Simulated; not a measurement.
# Electron bands of honeycomb GaAs monolayer

Honeycomb GaAs monolayer; a = 4.024 Å in the plane. The plot shows bands computed with PBE (a plane-wave cutoff of 420 eV and 12 × 12 × 1 k-points). Zero is the top of the valence band.

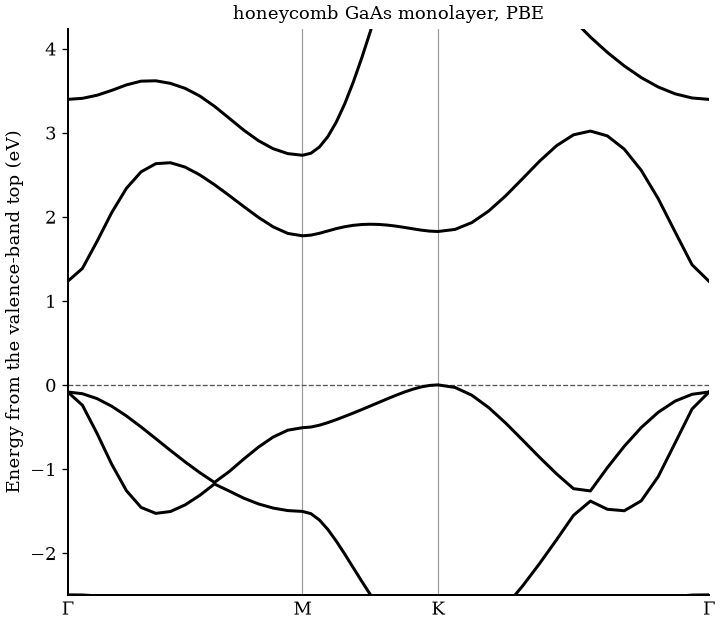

## Read from the plot

1. Where on the path does the valence band peak?
2. Where does the lowest empty state lie?
3. Is the gap on this path direct, and how large is it?

## Answers

1. At K.
2. At Γ.
3. Indirect, 1.23 eV; the smallest vertical gap is 1.32 eV.

PBE as a rule gives too small a gap, so the measured one is probably larger. The run leaves out spin–orbit coupling, which splits some of these bands by up to a few tenths of an eV.

Run time: 9.4 s on 2 threads of Intel Xeon Platinum 8375C at 2.90GHz (Ice Lake), shared host (SCF, bands and DOS, PBE-D3(BJ), GaAs, 2 atoms, k-mesh 12×12×1, cutoff 420 eV).
